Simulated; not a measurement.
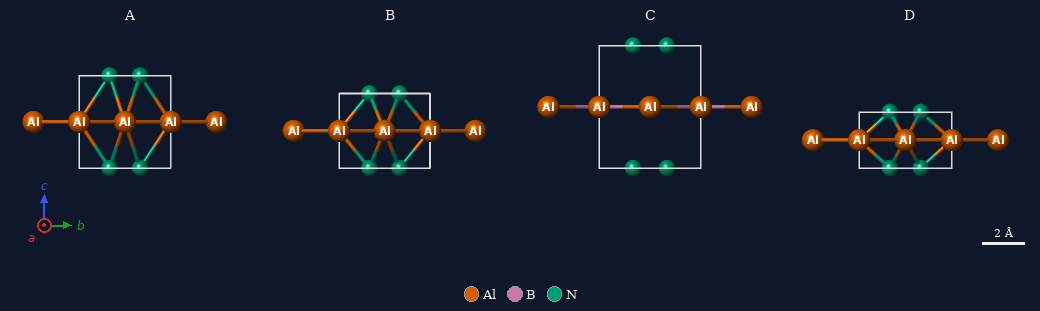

4 geometries from one relaxation of crystalline Al₃BN₂ (a generated structure, set up in P6/mmm) (coarse preliminary run), in shuffled order. Style: ball-and-stick. Shown: the cell of the calculation, along the a axis.

Computed with an electronic-structure code, DFT PBE, scalar-relativistic, plane waves, PAW. Settings: plane-wave cutoff 420 eV; k-point mesh 6 × 6 × 4; occupations gaussian; smearing width 0.1 eV; collinear spin; cell and atoms relaxed; force threshold 0.04 eV/Å; at most 70 steps.

Put them in the order of the run, from the start to the converged end.

Answer. C, A, B, D. They are steps 0, 5, 8, 15, at +15.927 eV per cell of the calculation, +10.377 eV per cell of the calculation, +4.923 eV per cell of the calculation relative to the last. Over 13 accepted moves (15 points after the start) the energy falls by 15.927 eV per cell of the calculation. All forces vanish by symmetry, so only the cell relaxes. Pressure: −7.95 GPa at the start and −0.26 GPa at the end. The line search rejected the trial step at point 12 of the run. At 1 point the geometry stayed and the basis and grid were re-selected for the new cell (energy shift of 11.5 meV per cell of the calculation at most each time). The atoms keep their places relative to the cell (all moves are under 0.005 Å). The volume changes by −62.1 %, with a = b 5.653 → 5.147 Å (−8.9 %), c 5.898 → 2.699 Å (−54.2 %). Among the contacts that change: Al–N 3.370 → 2.007 Å, Al–B 2.826 → 2.574 Å, Al–Al 2.826 → 2.574 Å. New bonds form: Al–N (3.37 → 2.01 Å). The space group stays P6/mmm (No. 191). The program noted that the starting moments weren't kept. The run may lie on a higher electronic state than the lowest, so the end point isn't shown to be the ground-state structure. The run took 3.1 min on 1 thread of Intel(R) Xeon(R) Processor @ 2.70GHz, on a shared host, peak memory 0.49 GiB.
